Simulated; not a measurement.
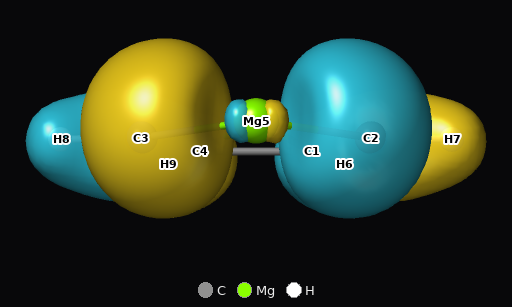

*C₄H₄Mg. The HOMO−1 at ±0.1 Å⁻³ᐟ² (yellow and cyan are the two phases), seen from one side.*

Geometry: PBE-D3(BJ)/def2-SVP.

All numbers below come from isolated molecule in a Gaussian basis; Kohn-Sham density functional theory, functional PBE0.

```yaml
atoms:
  - { symbol: C, position_ang: [0.5421, -1.7030, -0.6068] }
  - { symbol: C, position_ang: [1.1975, -0.6082, -1.0803] }
  - { symbol: C, position_ang: [-1.8933, -0.9123, -0.7673] }
  - { symbol: C, position_ang: [-0.9582, -1.8506, -0.4548] }
  - { symbol: Mg, position_ang: [-0.5221, 0.5061, -1.4134] }
  - { symbol: H, position_ang: [1.1035, -2.6053, -0.2852] }
  - { symbol: H, position_ang: [2.2961, -0.6174, -1.1451] }
  - { symbol: H, position_ang: [-2.9600, -1.1346, -0.6129] }
  - { symbol: H, position_ang: [-1.2597, -2.8378, -0.0459] }
```

> Where does this orbital lie, and at what energy?

By Hirshfeld shares it lies mainly on C2 (about 30 %), C3 (about 30 %), Mg5 (about 15 %), C1 (about 5 %) and C4 (about 5 %); it is symmetric in the molecular plane (an in-plane orbital: σ, lone-pair or in-plane π type). Its energy is −6.34 eV.

Time and hardware: the run behind this (9 atoms in its input) took 27 s on one thread of Intel Xeon at 2.5 GHz (Skylake/Cascade Lake). Launch command: `dft run input.yaml --threads 1 --pin off --max-ram 2610MiB --events-out events.jsonl --progress --plain --runs-dir runs`. The host was shared with other jobs. The program was a development build.
